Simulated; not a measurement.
A series of calculations on C4H7FSi

## 1. Relaxation

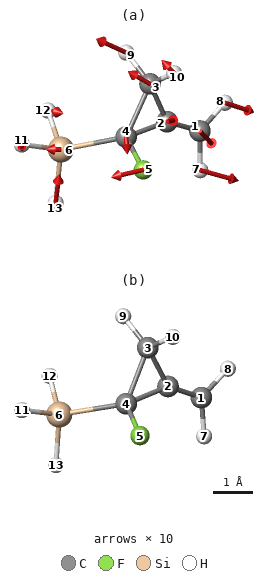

The structure of C$_{4}$H$_{7}$FSi before (top) and after (bottom) a relaxation, at one scale. The red arrows give the displacements, magnified 10 times.

A ball-and-stick model, seen from a free direction.

The run was meant to prepare an end point of a later path (torsion) calculation, from a guessed geometry; whether the relaxed structure still is that end point isn't judged here.

All numbers below come from an electronic-structure code, RKS PBE0/STO-3G.

Input
```yaml
crystal:
  periodic: [false, false, false]
  atoms:
    - { symbol: C, position_ang: [-1.1525, -0.8717, -1.5342] }
    - { symbol: C, position_ang: [-0.3162, -0.7101, -0.5843] }
    - { symbol: C, position_ang: [0.9728, -0.9987, -0.1916] }
    - { symbol: C, position_ang: [0.0366, -0.2284, 0.7145] }
    - { symbol: F, position_ang: [-0.5577, -0.9906, 1.7522] }
    - { symbol: Si, position_ang: [0.2225, 1.6008, 1.0053] }
    - { symbol: H, position_ang: [-2.1797, -0.4344, -1.4266] }
    - { symbol: H, position_ang: [-0.9156, -1.3131, -2.481] }
    - { symbol: H, position_ang: [1.8039, -0.4386, -0.6265] }
    - { symbol: H, position_ang: [1.2254, -2.0274, 0.1007] }
    - { symbol: H, position_ang: [1.0823, 1.822, 2.2108] }
    - { symbol: H, position_ang: [0.9131, 2.235, -0.1401] }
    - { symbol: H, position_ang: [-1.1145, 2.3204, 1.2156] }
basis:
  gaussian: { orbitals: STO-3G }
hamiltonian:
  xc: pbe0
relax:
  f_tol: 0.015
  max_steps: 40
output:
  orbitals: {}
```

Command:
```bash
dft run input.yaml --threads 1 --pin off --max-ram 2048MiB --backend cpu --events-out ev --progress --plain --runs-dir out
```

Q: Summarise the run.

A: Over 8 accepted moves (10 points after the start) the energy falls by 18.0 kcal/mol. The largest force component goes from 5.6 to 0.0058 eV/Å. The line search rejected the trial steps at points 3, 9 of the run, counted from 0. The largest move after the best rigid fit is that of H7, 0.12 Å. Largest moves by element: H 0.12 Å, C 0.11 Å, F 0.10 Å, Si 0.04 Å. Near-neighbour distances that change, for instance: C2–C3 1.378 → 1.488 Å, Si6–H13 1.533 → 1.443 Å, C2–C4 1.429 → 1.504 Å, Si6–H11 1.497 → 1.444 Å. Among the angles between lasting bonds that change: C2–C4–F5 112.4° → 117.9°, C1–C2–C3 143.0° → 147.8°, C3–C4–Si6 122.1° → 118.2°. The run took roughly 40 core-seconds on a shared host.

Limits of the set-up: STO-3G is a minimal basis, so the numbers are rough.

## 2. Relaxation

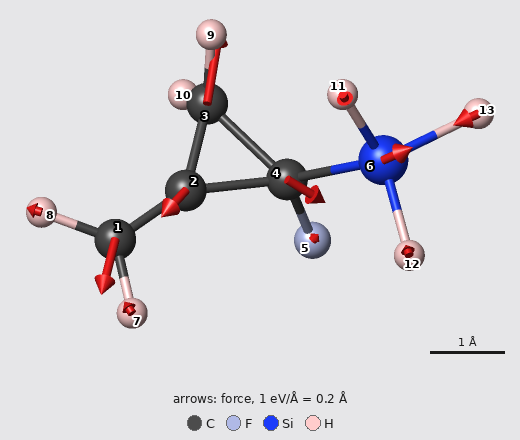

Starting geometry of C₄H₇FSi with the computed forces as red arrows. The picture is a ball-and-stick view, seen from a free direction.

The run was meant to prepare an end point of a later path (torsion) calculation, from a guessed geometry; whether the relaxed structure still is that end point isn't judged here.

These are results of an electronic-structure code, RKS PBE0/STO-3G, not measurements.

The input:
```yaml
crystal:
  periodic: [false, false, false]
  atoms:
    - { symbol: C, position_ang: [-1.1525, -0.8717, -1.5342] }
    - { symbol: C, position_ang: [-0.3162, -0.7101, -0.5843] }
    - { symbol: C, position_ang: [0.9728, -0.9987, -0.1916] }
    - { symbol: C, position_ang: [0.0366, -0.2284, 0.7145] }
    - { symbol: F, position_ang: [-0.5577, -0.9906, 1.7522] }
    - { symbol: Si, position_ang: [0.2225, 1.6008, 1.0053] }
    - { symbol: H, position_ang: [-2.1797, -0.4344, -1.4266] }
    - { symbol: H, position_ang: [-0.9156, -1.3131, -2.481] }
    - { symbol: H, position_ang: [1.8039, -0.4386, -0.6265] }
    - { symbol: H, position_ang: [1.2254, -2.0274, 0.1007] }
    - { symbol: H, position_ang: [0.8622, 2.22681, -0.19483] }
    - { symbol: H, position_ang: [-1.10646, 2.2327, 1.16541] }
    - { symbol: H, position_ang: [1.06346, 1.93584, 2.2423] }
basis:
  gaussian: { orbitals: STO-3G }
hamiltonian:
  xc: pbe0
relax:
  f_tol: 0.015
  max_steps: 40
```

Run as
```bash
dft run input.yaml --threads 1 --pin off --max-ram 2048MiB --backend cpu --events-out ev --progress --plain --runs-dir out
```

Is this structure relaxed? If not, where do the atoms go?

It isn't relaxed: the largest force vector, on C3, is 5.90 eV/Å. The final displacements follow the starting forces only in part (cosine between the two patterns 0.53). After 7 accepted moves (8 points after the start) the energy has fallen by 0.774 eV. Largest force component: 5.6 eV/Å at the start, 0.0082 eV/Å at the end. The line search rejected the trial step at point 2 of the run, counted from 0. The atom that moves furthest after the best rigid fit is H7 (0.13 Å). By element the largest moves are H 0.13 Å, C 0.11 Å, F 0.10 Å, Si 0.04 Å. Some distances before and after: C2–C3 1.378 → 1.488 Å, Si6–H13 1.533 → 1.444 Å, C2–C4 1.429 → 1.504 Å, Si6–H11 1.497 → 1.443 Å. Among the angles between lasting bonds that change: C2–C4–F5 112.4° → 117.9°, C1–C2–C3 143.0° → 147.8°, C3–C4–Si6 122.1° → 118.3°.

Limits of the set-up: STO-3G is a minimal basis, so the numbers are rough.

## 3. Path

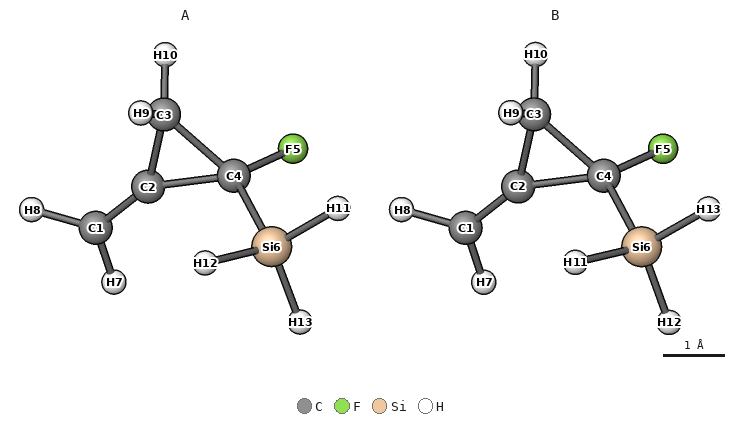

The two relaxed end points of a path for C4H7FSi. A ball-and-stick model, seen from a free direction.

Computed with RKS PBE0/STO-3G.

Set-up: 7 movable images; climbing image; force threshold 0.05 eV/Å; iteration limit 60.

Start:
```xyz
13

C    -1.2325   -0.8448   -1.6051
C    -0.3399   -0.7028   -0.6416
C     1.0372   -0.9798   -0.1506
C     0.0000   -0.2291    0.7451
F    -0.5291   -0.9371    1.8259
Si    0.2440    1.6274    1.0328
H    -2.2610   -0.4822   -1.4978
H    -0.9893   -1.3337   -2.5553
H     1.8890   -0.4206   -0.5535
H     1.2746   -2.0172    0.1130
H     1.0611    1.8349    2.2045
H     0.9019    2.1831   -0.1244
H    -1.0356    2.2672    1.2218
```

End:
```xyz
13

C    -0.9962   -0.8127   -1.7754
C    -0.2802   -0.7030   -0.6706
C     0.9582   -1.0680    0.0691
C    -0.1505   -0.1946    0.7391
F    -0.9219   -0.8071    1.7287
Si    0.1979    1.6477    1.0088
H    -1.9903   -0.3609   -1.8664
H    -0.6336   -1.3627   -2.6509
H     1.9138   -0.6000   -0.1920
H     1.0525   -2.1075    0.4048
H     1.1063    2.0932   -0.0194
H    -1.0330    2.3969    0.9316
H     0.7975    1.8438    2.3073
```

Question: Predict the minimum-energy path and its barrier.

Answer: The two ends have the same energy, and the highest point, image 4, lies 0.037 eV above the start. The motion is a rotation about the C4–Si6 bond by about 120°. No bond forms or breaks between the ends. The band is converged.

Energies of the converged images:

| image | path (Å) | E (eV) |
| --- | --- | --- |
| 0 | 0.00 | 0.000 |
| 1 | 0.56 | 0.004 |
| 2 | 1.12 | 0.017 |
| 3 | 1.69 | 0.030 |
| 4 | 2.25 | 0.037 |
| 5 | 2.81 | 0.033 |
| 6 | 3.36 | 0.020 |
| 7 | 3.92 | 0.007 |
| 8 | 4.48 | 0.000 |

The geometry at the top of the path:

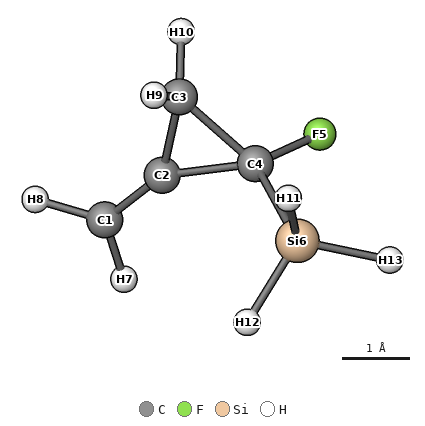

Limits of the set-up: STO-3G is a minimal basis, so the numbers are rough.

The run took about 2.7 core-minutes on a shared host.
